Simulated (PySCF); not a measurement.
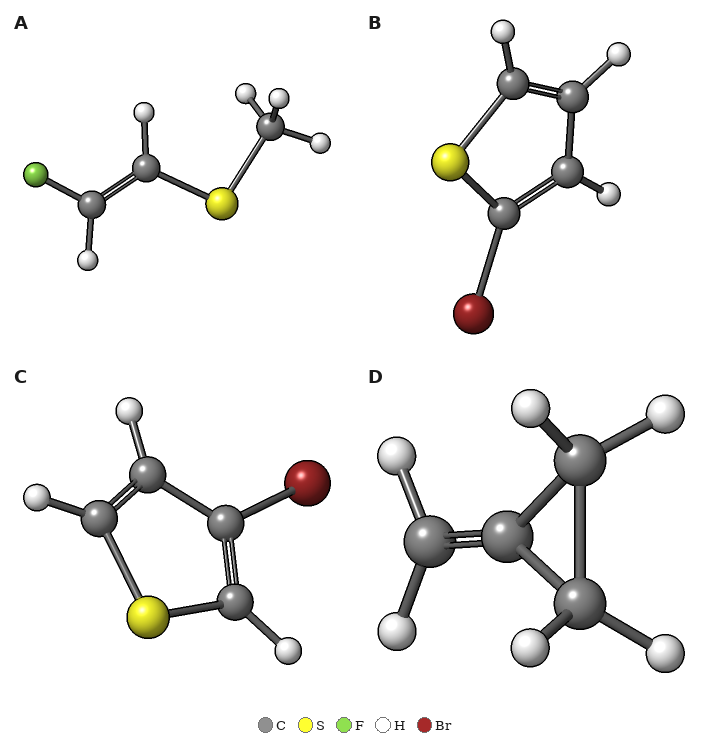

Simulated data, not a measurement (program: PySCF).

> Which panel belongs to which SMILES?
(1) CS/C=C/F
(2) C=C1CC1
(3) Brc1ccsc1
(4) Brc1cccs1

A is (1), B is (4), C is (3), D is (2).

Run times: 4 timed runs behind this (inputs of 9 to 10 atoms) needed 8 to 45 s of wall time each, on one thread of Arm Neoverse V2 (where recorded). Some hosts were shared, so the times are rough.
